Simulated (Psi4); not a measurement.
**r2SCAN/6-31G(d) (spherical functions) run of C6H8 (SMILES CC=C=C=CC)**

Aim: the vertical ionisation energy of C6H8 at r2SCAN/6-31G* (spherical functions), from 2 runs. 

Program for the calculation: Psi4 1.11.

1 further run of the same task is left out (set aside as unsound or not needed). Runs told in other sessions of the task aren't counted.

### Step 1. The system as given

C6H8: 14 atoms, total charge 0, spin state singlet. As SMILES, `CC=C=C=CC`. The shape is that of a PBE0-D4/def2-TZVP optimisation.

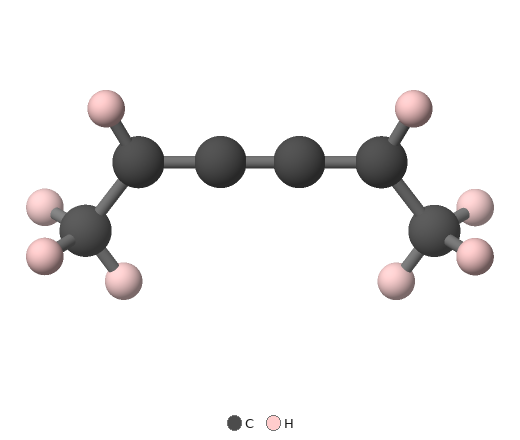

The structure, seen from a chosen angle (carbon dark grey, hydrogen pink).

### Step 2. The energy at r2SCAN/6-31G(d) (spherical functions)

The input, calc.inp:

```
memory 2.2 GB

molecule {
  0 1
  C      2.751990     0.646710     0.298930
  C      1.919740    -0.574760     0.509220
  C      0.624820    -0.643510     0.299360
  C     -0.621200    -0.706280     0.096480
  C     -1.916160    -0.768100    -0.115310
  C     -2.754700     0.369300    -0.597000
  H      3.542990     0.454950    -0.433430
  H      2.147980     1.482550    -0.053250
  H      3.247990     0.942290     1.229210
  H      2.432070    -1.468470     0.862190
  H     -2.423610    -1.713320     0.071340
  H     -3.545420     0.600070     0.124330
  H     -3.251290     0.112860    -1.538510
  H     -2.155190     1.265720    -0.753570
  units angstrom
  symmetry c1
}

set globals {
  basis 6-31G*
  puream true
  e_convergence 1e-09
  d_convergence 1e-08
  scf_type pk
  dft_radial_points 99
  dft_spherical_points 590
}

energy_value, wavefunction = energy('r2scan', return_wfn=True)
oeprop(wavefunction, 'LOWDIN_CHARGES', 'DIPOLE', 'QUADRUPOLE', title='R2SCAN')
```

On the command line:

```
psi4 -i calc.inp -o calc.out -n 1
```

calc.out:

```text
Psi4 1.11 release

   => Loading Basis Set <=

    Name: 6-31G*
    Role: ORBITAL
    Keyword: BASIS

         ---------------------------------------------------------
                                   SCF
                              RKS Reference
                        1 Threads,   2098 MiB Core
         ---------------------------------------------------------

  ==> Geometry <==

    Molecular point group: c1
    Full point group: C1

    Geometry (in Angstrom), charge = 0, multiplicity = 1:

       Center              X                  Y                   Z               Mass
    ------------   -----------------  -----------------  -----------------  -----------------
         C            2.751373420677     0.876903749645     0.231425041474    12.000000000000
         C            1.919123420677    -0.344566250355     0.441715041474    12.000000000000
         C            0.624203420677    -0.413316250355     0.231855041474    12.000000000000
         C           -0.621816579323    -0.476086250355     0.028975041474    12.000000000000
         C           -1.916776579323    -0.537906250355    -0.182814958526    12.000000000000
         C           -2.755316579323     0.599493749645    -0.664504958526    12.000000000000
         H            3.542373420677     0.685143749645    -0.500934958526     1.007825032230
         H            2.147363420677     1.712743749645    -0.120754958526     1.007825032230
         H            3.247373420677     1.172483749645     1.161705041474     1.007825032230
         H            2.431453420677    -1.238276250355     0.794685041474     1.007825032230
         H           -2.424226579323    -1.483126250355     0.003835041474     1.007825032230
         H           -3.546036579323     0.830263749645     0.056825041474     1.007825032230
         H           -3.251906579323     0.343053749645    -1.606014958526     1.007825032230
         H           -2.155806579323     1.495913749645    -0.821074958526     1.007825032230

  Running in c1 symmetry.

  Rotational constants: A =      0.42411  B =      0.04677  C =      0.04279 [cm^-1]
  Rotational constants: A =  12714.53911  B =   1402.02961  C =   1282.73866 [MHz]
  Nuclear repulsion =  191.198299632381037

  Charge       = 0
  Multiplicity = 1
  Electrons    = 44
  Nalpha       = 22
  Nbeta        = 22

  ==> Algorithm <==

  SCF Algorithm Type is PK.
  DIIS enabled.
  MOM disabled.
  Fractional occupation disabled.
  Guess Type is SAD.
  Energy threshold   = 1.00e-09
  Density threshold  = 1.00e-08
  Integral threshold = 1.00e-12

  ==> Primary Basis <==

  Basis Set: 6-31G*
    Blend: 6-31G*
    Number of shells: 52
    Number of basis functions: 100
    Number of Cartesian functions: 106
    Spherical Harmonics?: true
    Max angular momentum: 2

  ==> DFT Potential <==

   => LibXC <=

    Version 7.1.2

   => Composite Functional: R2SCAN <=

    r2SCAN Meta-GGA XC Functional  (0.1021/acs.jpclett.0c02405)

    Deriv               =              1
    GGA                 =           TRUE
    Meta                =           TRUE

    Exchange Hybrid     =          FALSE
    MP2 Hybrid          =          FALSE

   => Exchange Functionals <=

    1.0000   XC_MGGA_X_R2SCAN

   => Correlation Functionals <=

    1.0000   XC_MGGA_C_R2SCAN

   => LibXC Density Thresholds  <==

    XC_MGGA_C_R2SCAN:  1.00E-15
    XC_MGGA_X_R2SCAN:  1.00E-11

   => Molecular Quadrature <=

    Radial Scheme          =       TREUTLER
    Pruning Scheme         =           NONE
    Nuclear Scheme         =       TREUTLER

    Blocking Scheme        =         OCTREE
    BS radius alpha        =              1
    Pruning alpha          =              1
    Radial Points          =             99
    Spherical Points       =            590
    Total Points           =         764214
    Total Blocks           =           5387
    Max Points             =            256
    Max Functions          =             96
    Weights Tolerance      =       1.00E-15

  ==> Integral Setup <==

  Using in-core PK algorithm.
   Calculation information:
      Number of atoms:                  14
      Number of AO shells:              52
      Number of primitives:            122
      Number of atomic orbitals:       106
      Number of basis functions:       100

      Integral cutoff                 1.00e-12
      Number of threads:                 1

  Performing in-core PK
  Using 25507550 doubles for integral storage.
  We computed 734398 shell quartets total.
  Whereas there are 950131 unique shell quartets.

  ==> DiskJK: Disk-Based J/K Matrices <==

    J tasked:                  Yes
    K tasked:                   No
    wK tasked:                  No
    Memory [MiB]:              762
    Schwarz Cutoff:          1E-12

  Cached 20.0% of DFT collocation blocks in 0.759 [GiB].

  Minimum eigenvalue in the overlap matrix is 1.8395089425E-04.
  Reciprocal condition number of the overlap matrix is 3.7281427391E-05.
    Using symmetric orthogonalization.

  ==> Pre-Iterations <==

  SCF Guess: Superposition of Atomic Densities via on-the-fly atomic UHF (no occupation information).

   -------------------------
    Irrep   Nso     Nmo
   -------------------------
     A        100     100
   -------------------------
    Total     100     100
   -------------------------

  ==> Iterations <==

                        Total Energy        Delta E     RMS |[F,P]|

   @RKS iter SAD:  -232.47903886312005   -2.32479e+02   0.00000e+00
   @RKS iter   1:  -232.77508514561430   -2.96046e-01   8.59001e-03 ADIIS/DIIS
   @RKS iter   2:  -232.72520585506095    4.98793e-02   9.06314e-03 ADIIS/DIIS
   @RKS iter   3:  -233.20404379128024   -4.78838e-01   6.25150e-04 ADIIS/DIIS
   @RKS iter   4:  -233.20564605328701   -1.60226e-03   3.39937e-04 ADIIS/DIIS
   @RKS iter   5:  -233.20611005614265   -4.64003e-04   1.60278e-04 ADIIS/DIIS
   @RKS iter   6:  -233.20624004755769   -1.29991e-04   3.81386e-05 DIIS
   @RKS iter   7:  -233.20624905181040   -9.00425e-06   8.62610e-06 DIIS
   @RKS iter   8:  -233.20624941908690   -3.67276e-07   1.45847e-06 DIIS
   @RKS iter   9:  -233.20624941443890    4.64800e-09   1.61278e-06 DIIS
   @RKS iter  10:  -233.20624943154894   -1.71100e-08   2.11643e-07 DIIS
   @RKS iter  11:  -233.20624943184171   -2.92772e-10   1.46728e-08 DIIS
   @RKS iter  12:  -233.20624943184262   -9.09495e-13   2.46862e-09 DIIS
  Energy and wave function converged.

  ==> Post-Iterations <==

   Electrons on quadrature grid:
      Ntotal   =   44.0000016081 ; deviation = 1.608e-06

    Orbital Energies [Eh]
    ---------------------

    Doubly Occupied:

       1A    -10.055225     2A    -10.055221     3A    -10.044062
       4A    -10.042852     5A    -10.037741     6A    -10.037738
       7A     -0.772873     8A     -0.746592     9A     -0.683677
      10A     -0.626565    11A     -0.571844    12A     -0.460678
      13A     -0.443127    14A     -0.386662    15A     -0.386274
      16A     -0.383368    17A     -0.382801    18A     -0.342416
      19A     -0.341115    20A     -0.294412    21A     -0.219585
      22A     -0.194686

    Virtual:

      23A     -0.054327    24A      0.014923    25A      0.123738
      26A      0.135965    27A      0.142686    28A      0.142703
      29A      0.151830    30A      0.161946    31A      0.169426
      32A      0.170162    33A      0.180077    34A      0.251699
      35A      0.285958    36A      0.313404    37A      0.405521
      38A      0.414969    39A      0.440401    40A      0.524605
      41A      0.541584    42A      0.566005    43A      0.573709
      44A      0.587827    45A      0.625611    46A      0.639329
      47A      0.647042    48A      0.674107    49A      0.700551
      50A      0.750767    51A      0.764312    52A      0.776313
      53A      0.809754    54A      0.836302    55A      0.893575
      56A      0.909281    57A      0.917538    58A      0.927439
      59A      0.932265    60A      0.932291    61A      0.966585
      62A      0.968533    63A      1.010148    64A      1.096343
      65A      1.156333    66A      1.231338    67A      1.233798
      68A      1.285696    69A      1.342702    70A      1.364926
      71A      1.450744    72A      1.461822    73A      1.575751
      74A      1.620014    75A      1.631535    76A      1.648138
      77A      1.725612    78A      1.823064    79A      1.862285
      80A      1.919385    81A      1.921495    82A      1.970817
      83A      2.001783    84A      2.045223    85A      2.112706
      86A      2.145171    87A      2.224234    88A      2.234773
      89A      2.297674    90A      2.341341    91A      2.351249
      92A      2.375033    93A      2.473669    94A      2.517350
      95A      2.588564    96A      2.745664    97A      3.017696
      98A      3.051684    99A      3.237780   100A      3.716332

    Final Occupation by Irrep:
              A
    DOCC [    22 ]
    NA   [    22 ]
    NB   [    22 ]

  @RKS Final Energy:  -233.20624943184262

   => Energetics <=

    Nuclear Repulsion Energy =            191.1982996323810369
    One-Electron Energy =                -690.6723032653659402
    Two-Electron Energy =                 301.6203938972748233
    DFT Exchange-Correlation Energy =     -35.3526396961325062
    Empirical Dispersion Energy =           0.0000000000000000
    VV10 Nonlocal Energy =                  0.0000000000000000
    Total Energy =                       -233.2062494318426218

Computation Completed

Properties will be evaluated at   0.000000,   0.000000,   0.000000 [a0]

Properties computed using the SCF density matrix

 Multipole Moments:

 ------------------------------------------------------------------------------------
     Multipole            Electronic (a.u.)      Nuclear  (a.u.)        Total (a.u.)
 ------------------------------------------------------------------------------------

 L = 1.  Multiply by 2.5417464519 to convert [e a0] to [Debye]
 Dipole X            :          0.0084001           -0.0088241           -0.0004239
 Dipole Y            :         -3.1412661            3.2982051            0.1569390
 Dipole Z            :          0.9212533           -0.9672151           -0.0459618
 Magnitude           :                                                    0.1635314

 ------------------------------------------------------------------------------------

	total time  =         98 seconds =       1.63 minutes

Properties will be evaluated at   0.000000,   0.000000,   0.000000 [a0]

Properties computed using the R2SCAN density matrix

 Multipole Moments:

 ------------------------------------------------------------------------------------
     Multipole            Electronic (a.u.)      Nuclear  (a.u.)        Total (a.u.)
 ------------------------------------------------------------------------------------

 L = 1.  Multiply by 2.5417464519 to convert [e a0] to [Debye]
 Dipole X            :          0.0084001           -0.0088241           -0.0004239
 Dipole Y            :         -3.1412661            3.2982051            0.1569390
 Dipole Z            :          0.9212533           -0.9672151           -0.0459618
 Magnitude           :                                                    0.1635314

 L = 2.  Multiply by 1.3450342976 to convert [e a0^2] to [Debye ang]
 Quadrupole XX       :       -760.9687530          739.4307394          -21.5380137
 Quadrupole XY       :        -36.1703579           36.5131791            0.3428213
 Quadrupole XZ       :       -117.4624901          118.5869795            1.1244894
 Quadrupole YY       :       -109.2713952           82.7018155          -26.5695797
 Quadrupole YZ       :         14.0227619          -14.5099671           -0.4872052
 Quadrupole ZZ       :        -64.4258929           36.3277911          -28.0981019
 Traceless XX        :       -449.4134060          453.2772907            3.8638847
 Traceless YY        :        202.2839519         -203.4516331           -1.1676813
 Traceless ZZ        :        247.1294541         -249.8256576           -2.6962035

 ------------------------------------------------------------------------------------
  Lowdin Charges: (a.u.)
   Center  Symbol    Alpha    Beta     Spin     Total
       1     C     3.19002  3.19002  0.00000 -0.38005
       2     C     3.07963  3.07963  0.00000 -0.15925
       3     C     3.02516  3.02516  0.00000 -0.05031
       4     C     3.02516  3.02516  0.00000 -0.05031
       5     C     3.07963  3.07963  0.00000 -0.15925
       6     C     3.19002  3.19002  0.00000 -0.38005
       7     H     0.42687  0.42687  0.00000  0.14627
       8     H     0.42669  0.42669  0.00000  0.14662
       9     H     0.42687  0.42687  0.00000  0.14626
      10     H     0.42477  0.42477  0.00000  0.15047
      11     H     0.42477  0.42477  0.00000  0.15047
      12     H     0.42686  0.42686  0.00000  0.14627
      13     H     0.42687  0.42687  0.00000  0.14626
      14     H     0.42669  0.42669  0.00000  0.14662

  Total alpha = 22.00000, Total beta = 22.00000, Total charge = -0.00000

    Psi4 run time: 0:01:37.83
```

Wall time 100 s (1 thread of Intel Xeon Platinum 8259CL at 2.50GHz (Skylake/Cascade Lake), shared host); peak memory 1.2 GiB.

(Part 1 of 2 ends here.)
